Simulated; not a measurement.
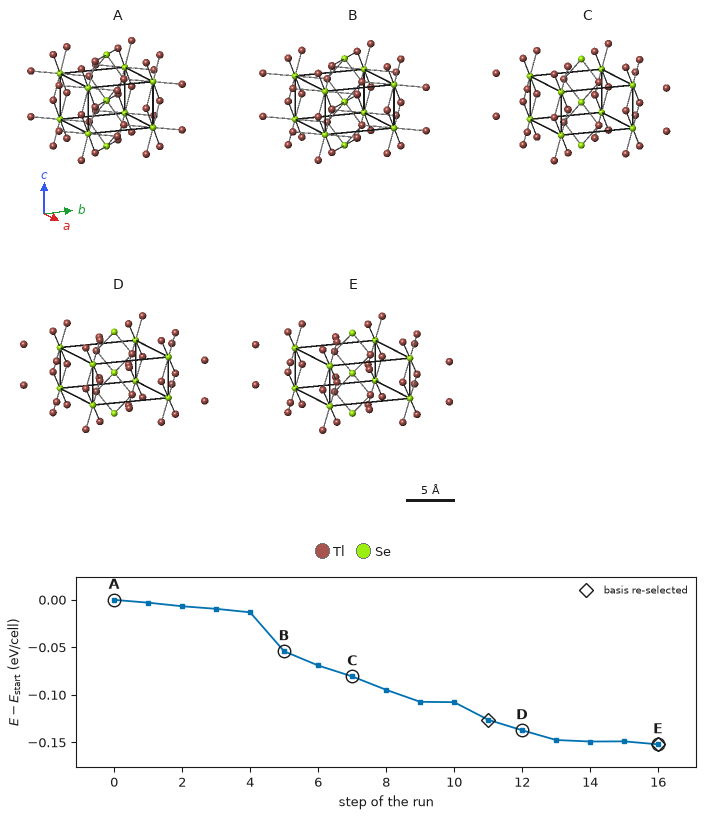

Frames of a relaxation of crystalline Tl$_{2}$Se (built on the rutile_136 type), marked on the history of the run. A ball-and-stick model of the cell of the calculation, seen slightly off an axis.

Case: anti-rutile type (P4_2/mnm, No. 136).

Theory: DFT PBE, scalar-relativistic, plane waves, PAW.

Input file:
```yaml
crystal:
  lattice:
    - [7.3682629525, 0.0, 0.0]
    - [0.0, 7.3682629525, 0.0]
    - [0.0, 0.0, 4.8932740736]
  atoms:
    - { symbol: Tl, position: [0.3134312636, 0.3134312636, 0.0] }
    - { symbol: Tl, position: [0.1865687364, 0.8134312636, 0.5] }
    - { symbol: Tl, position: [0.6865687364, 0.6865687364, 0.0] }
    - { symbol: Tl, position: [0.8134312636, 0.1865687364, 0.5] }
    - { symbol: Se, position: [0.0, 0.0, 0.0] }
    - { symbol: Se, position: [0.5, 0.5, 0.5] }
basis:
  ecutwfc: 420
kpoints:
  mp_grid: { grid: [6, 6, 8] }
hamiltonian:
  xc: pbe
scf:
  occupations: { method: gaussian, width: 0.1 }
output:
  forces: true
  stress: true
  eigenvalues: true
relax:
  adjacent_minimum: "off"
  f_tol: 0.01
  max_steps: 80
  cell: { stress_tol: 0.05 }
```

Launched with:
```bash
dft run input.yaml --threads 1 --pin off --max-ram 2560MiB --backend cpu --events-out ev --progress --plain --runs-dir out
```

Describe the path.

Answer. The largest moves relative to the cell, 0.39 Å, are those of Tl1, Tl2, Tl3 and Tl4. Tl2 goes along [−1 1 0]. Se stays in place. Cell: a = b 7.368 → 9.105 Å (+23.6 %), c 4.893 → 4.300 Å (−12.1 %). Volume +34.2 %. Near-neighbour distances that change, for instance: Tl1–Se5 3.266 → 4.425 Å, Tl1–Se6 3.125 → 2.945 Å. Among the angles between lasting bonds that change: Tl1–Se6–Tl1 103.1° → 93.8°, Tl1–Se6–Tl3 76.9° → 86.2°, Se6–Tl3–Se6 103.1° → 93.8°. The space group stays P4_2/mnm (No. 136). After 14 accepted moves (16 points after the start) the energy has fallen by 0.152 eV per cell of the calculation. The largest force component goes from 0.029 to 0.00089 eV/Å. The pressure goes from 0.17 to 0.00 GPa. At 2 points the geometry stayed and the basis and grid were re-selected for the new cell (energy shift of 18.5 meV per cell of the calculation at most each time). Energy changes below include the shifts from bases selected anew. From step 0 to 5: Tl atoms move most (0.12 Å), volume +7.4 %, energy −54.1 meV per cell of the calculation. From step 5 to 7: Tl atoms move most (0.06 Å), volume +7.1 %, energy −26.4 meV per cell of the calculation. From step 7 to 12: Tl atoms move most (0.07 Å), volume +5.2 %, energy −56.7 meV per cell of the calculation. From step 12 to 16: Tl atoms move most (0.11 Å), volume +10.8 %, energy −14.8 meV per cell of the calculation.

```csv
step,"E − E(0), meV/atom","largest force component, eV/Å","pressure, GPa","volume, Å³/atom",note
0,0.00,0.0293,0.17,44.277,
1,-0.49,0.0232,0.10,44.610,
2,-1.12,0.0033,0.05,45.219,
3,-1.57,0.0054,0.01,45.683,
4,-2.18,0.0083,0.03,45.950,
5,-9.01,0.0221,0.28,47.553,
6,-11.50,0.0224,-0.07,49.394,
7,-13.42,0.0190,-0.17,50.944,
8,-15.77,0.0399,-0.15,53.979,
9,-17.87,0.0201,0.05,52.201,
10,-17.93,0.0090,-0.03,52.172,
11,-21.02,0.0096,0.10,52.172,"same geometry, new basis"
12,-22.86,0.0074,0.15,53.604,
13,-24.57,0.0214,0.13,57.243,
14,-24.83,0.0005,0.02,58.651,
15,-24.80,0.0013,0.00,59.402,
16,-25.33,0.0009,0.00,59.402,"same geometry, new basis"
```

Cost: the PBE cell relaxation behind this (6 atoms in its input) took 14 min on one thread of Arm Neoverse V1, with a peak memory of 0.92 GiB. The host was shared, and the program was a development build.
